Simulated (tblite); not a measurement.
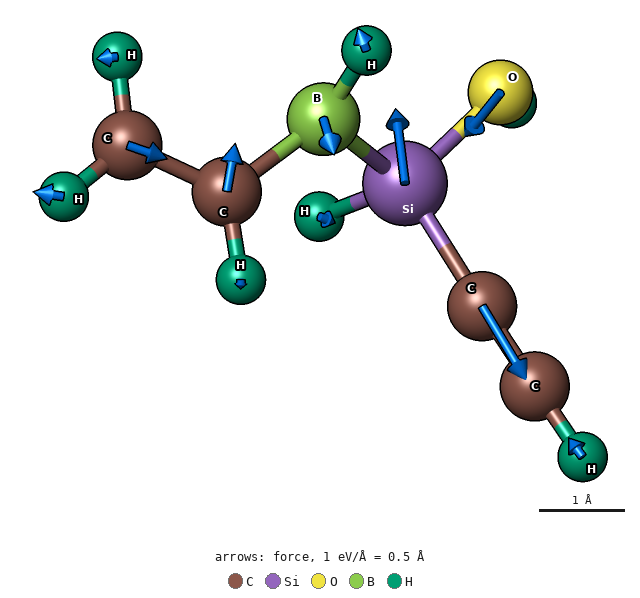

Starting geometry of C4H7BOSi with the computed forces as blue arrows. A ball-and-stick model, seen at a tilt.

Computed with tblite 0.8.0, GFN2-xTB geometry optimisation, gas phase. 

What follows when this structure is relaxed?

It isn't relaxed: the largest force vector, on the Si atom, is 2.18 eV/Å. The final displacements have little in common with the starting forces (cosine between the two patterns 0.17). The energy falls by 43.9 kJ/mol in 112 geometry steps. An H atom moves most after the best rigid fit: 0.76 Å. Largest moves by element: H 0.76 Å, C 0.30 Å, B 0.22 Å, Si 0.12 Å, O 0.11 Å. Among the contacts that change: C–Si 1.809 → 1.872 Å, O–Si 1.701 → 1.642 Å, H–O 0.988 → 0.953 Å, B–Si 1.922 → 1.956 Å. Among the angles between lasting bonds that change: B–Si–H 106.6° → 118.7°, Si–O–H 113.3° → 121.9°, H–C–H 124.2° → 115.6°. Among other motions, groups turn about B–C by about 40°, O–Si by about 35°.

Timing: the GFN2-xTB geometry optimisation behind this (14 atoms in its input) took 1.1 s of wall time on one thread of Arm Neoverse N1, with a peak memory of 0.18 GiB. The host was shared with other jobs, which can slow a run.
